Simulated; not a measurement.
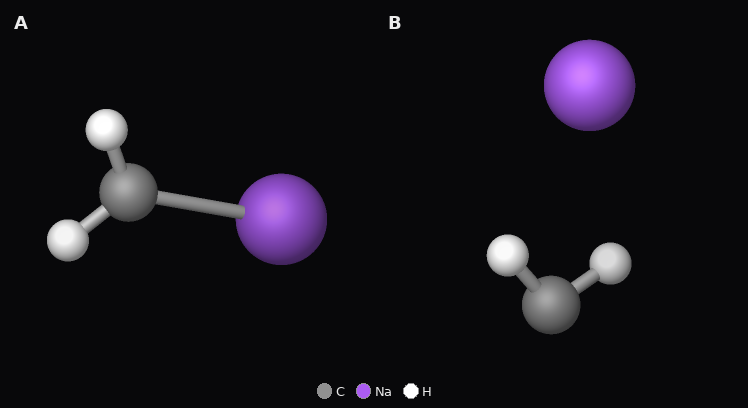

2 stationary structures of one formula. State: charge +1, singlet. Geometries: PBE0-D4/def2-TZVP. Electronic energies: RHF-CCSD(T) (frozen core)/def2-TZVPP, without zero-point energy. No frequency run is at hand to confirm each as a minimum.

Question: Rank them by energy, lowest first.

Answer: A is lowest; B lies 111.5 kJ/mol above it.

Give E(B) − E(A) in kJ/mol at these levels too: PBE-D4/def2-TZVPP; RHF-CCSD(T) (frozen core)/def2-TZVPP; PBE0-D4/def2-TZVP; PBE0-D4/def2-TZVPP; r2SCAN-D4/def2-TZVPP; B3LYP-D4/def2-TZVPP; ωB97M-V/def2-TZVPP.

```json
{"level": "PBE-D4/def2-TZVPP", "E(B) − E(A) (kJ/mol)": "+108.3"}
{"level": "RHF-CCSD(T) (frozen core)/def2-TZVPP", "E(B) − E(A) (kJ/mol)": "+111.5"}
{"level": "PBE0-D4/def2-TZVP", "E(B) − E(A) (kJ/mol)": "+116.0"}
{"level": "PBE0-D4/def2-TZVPP", "E(B) − E(A) (kJ/mol)": "+115.2"}
{"level": "r2SCAN-D4/def2-TZVPP", "E(B) − E(A) (kJ/mol)": "+113.9"}
{"level": "B3LYP-D4/def2-TZVPP", "E(B) − E(A) (kJ/mol)": "+111.6"}
{"level": "ωB97M-V/def2-TZVPP", "E(B) − E(A) (kJ/mol)": "+118.5"}
```

Timing: 14 timed runs behind this (inputs of 4 atoms) took 0.55 to 4 s of wall time each (median 1.1 s), on 2 threads of Arm Neoverse V2. Of these: PBE-D4/def2-TZVPP (2 runs), 0.55 s each; PBE0-D4/def2-TZVP (2 runs), 3.5 to 4 s each. Each time covers all that its run computed. The hosts were shared, and the program was a development build.
